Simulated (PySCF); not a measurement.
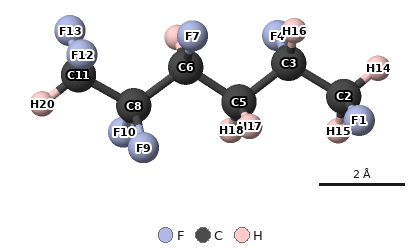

*The input geometry (ball-and-stick view, seen at a tilt; atoms are numbered from 1 in the order of the input).*

Bond lengths as drawn: C–C 1.53 to 1.55 Å, C–F 1.34 to 1.38 Å and C–H 1.09 to 1.10 Å.

**NMR shielding calculation of C$_{6}$H$_{7}$F$_{7}$**

The run: NMR shielding calculation of C$_{6}$H$_{7}$F$_{7}$, SMILES FC[C@@H](F)C[C@H](F)C(F)(F)C(F)F. Method and program: GIAO PBE0/6-31G* NMR shielding, non-relativistic, gas phase (PySCF 2.14.0).

The geometry comes from this level: GFN2-xTB. Figures and captions count atoms from 1; the log counts them from 0 in places.

**Input**
```
{"job": {"xc": "PBE0", "basis": "6-31G*", "kind": "nmr", "pop": false}, "charge": 0, "multiplicity": 1}
F     -3.451417     0.155565    -1.137590
C     -3.166535    -0.451545     0.052564
C     -1.855711     0.105460     0.609952
F     -1.675637    -0.437671     1.864700
C     -0.660466    -0.251303    -0.269461
C      0.615385     0.395229     0.263328
F      0.536011     1.756354     0.140335
C      1.851929    -0.102167    -0.506410
F      1.681313     0.001768    -1.844179
F      2.006576    -1.430831    -0.262331
C      3.182209     0.593093    -0.127453
F      3.191189     1.872265    -0.522224
F      3.328949     0.577709     1.211472
H     -3.992926    -0.244671     0.739351
H     -3.088338    -1.527374    -0.134214
H     -1.929175     1.192043     0.743457
H     -0.850454     0.105622    -1.283404
H     -0.526170    -1.334540    -0.283165
H      0.763850     0.171993     1.328895
H      4.034271     0.067756    -0.586659
```

The first line tells a small driver script what to run in PySCF; the rest is the geometry in Å.

Launched with:
```bash
OMP_NUM_THREADS=1 python <driver script> task.json out
```

**Log**
```
coarse grid: 18464 points
cycle   1  E = -930.5312904111  dE =  1.862e+00  |g| = 1.239e+00  |ddm| = 4.140e+00
cycle   2  E = -930.2143827141  dE =  3.169e-01  |g| = 1.888e+00  |ddm| = 2.029e+00
cycle   3  E = -930.7886385962  dE = -5.743e-01  |g| = 7.920e-02  |ddm| = 1.302e+00
cycle   4  E = -930.7895143837  dE = -8.758e-04  |g| = 4.852e-02  |ddm| = 9.960e-02
cycle   5  E = -930.7899396297  dE = -4.252e-04  |g| = 1.030e-02  |ddm| = 4.035e-02
cycle   6  E = -930.7899568790  dE = -1.725e-05  |g| = 3.177e-03  |ddm| = 9.487e-03
cycle   7  E = -930.7899589106  dE = -2.032e-06  |g| = 4.924e-04  |ddm| = 2.786e-03
final grid: 186080 points
cycle   8  E = -930.7835573835  dE = -5.737e-05  |g| = 1.315e-02  |ddm| = 2.972e-02
cycle   9  E = -930.7835264366  dE =  3.095e-05  |g| = 1.911e-02  |ddm| = 2.353e-02
cycle  10  E = -930.7835912466  dE = -6.481e-05  |g| = 9.341e-04  |ddm| = 1.303e-02
cycle  11  E = -930.7835914298  dE = -1.833e-07  |g| = 2.525e-04  |ddm| = 1.024e-03
cycle  12  E = -930.7835914410  dE = -1.119e-08  |g| = 8.699e-05  |ddm| = 2.438e-04
cycle  13  E = -930.7835914422  dE = -1.249e-09  |g| = 2.588e-05  |ddm| = 7.990e-05
cycle  14  E = -930.7835914423  dE = -1.005e-10  |g| = 6.159e-06  |ddm| = 2.116e-05
```

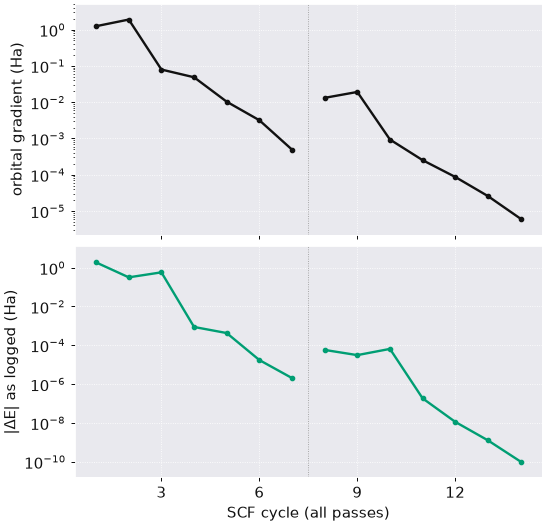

*Convergence of the self-consistent field: orbital gradient and size of the energy change against the SCF cycle. The dotted line marks the change from a coarse to the final integration grid.*

The first 7 cycles use a coarse grid, the final grid takes over at cycle 8, and the field converges after 14 cycles in all.

```
converged SCF energy = -930.7835914423

GIAO shielding tensors (ppm)
atom      isotropic    diamagn.    paramagn.     s11        s22        s33       span
  0 F      443.199     472.042     -28.843    405.906    447.170    476.521     70.615
  1 C      115.183     241.347    -126.164     86.761     98.301    160.489     73.728
  2 C      112.413     240.172    -127.759     79.345     94.684    163.209     83.864
  3 F      419.453     471.532     -52.078    390.314    424.478    443.568     53.253
  4 C      161.733     251.811     -90.078    149.932    164.146    171.122     21.190
  5 C      111.798     245.365    -133.567     82.136     98.008    155.252     73.115
  6 F      419.208     471.467     -52.259    389.196    425.713    442.714     53.517
  7 C       79.247     241.506    -162.259     68.398     79.174     90.168     21.770
  8 F      339.400     474.019    -134.619    253.734    363.787    400.680    146.946
  9 F      329.806     474.157    -144.351    245.829    361.355    382.232    136.403
 10 C       83.461     234.990    -151.528     69.064     89.447     91.872     22.808
 11 F      336.931     470.854    -133.922    251.737    348.930    410.126    158.390
 12 F      340.608     473.969    -133.361    254.583    360.420    406.821    152.238
 13 H       27.369      26.263       1.107     23.497     27.956     30.655      7.157
 14 H       27.867      27.832       0.035     24.807     28.306     30.487      5.680
 15 H       27.100      29.207      -2.106     25.048     26.789     29.463      4.415
 16 H       29.903      32.041      -2.138     24.341     32.471     32.896      8.555
 17 H       30.620      32.555      -1.935     25.389     32.247     34.224      8.835
 18 H       26.815      30.963      -4.148     24.350     27.421     28.674      4.324
 19 H       26.236      22.944       3.292     24.253     24.790     29.665      5.412
```

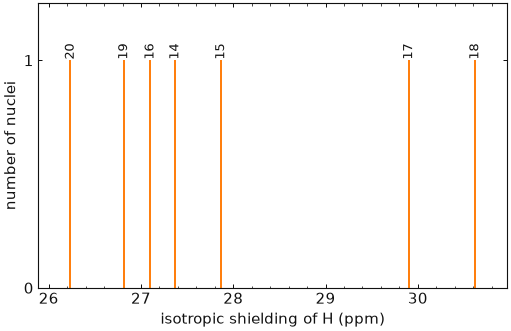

*Isotropic shieldings of the hydrogen nuclei in this fixed geometry, labelled by atom number; shielding grows to the right, so chemical shift grows to the left.*

The least shielded is H20 (26.2 ppm), the most shielded H18 (30.6 ppm).

**Summary**

| quantity | value |
| --- | --- |
| outcome | converged |
| total energy | −930.783591 hartree |
| HOMO | −8.85 eV |
| LUMO | 1.67 eV |
| dipole moment | 1.52 D |
| isotropic shielding, F | 329.8 to 443.2 ppm |
| isotropic shielding, C | 79.2 to 161.7 ppm |
| isotropic shielding, H | 26.2 to 30.6 ppm |
| hardware | 1 CPU thread, shared host |
| wall time | 33 s |
| peak memory | 0.95 GiB |

Hardware used: one thread of Arm Neoverse V2. The machine was shared with other jobs.
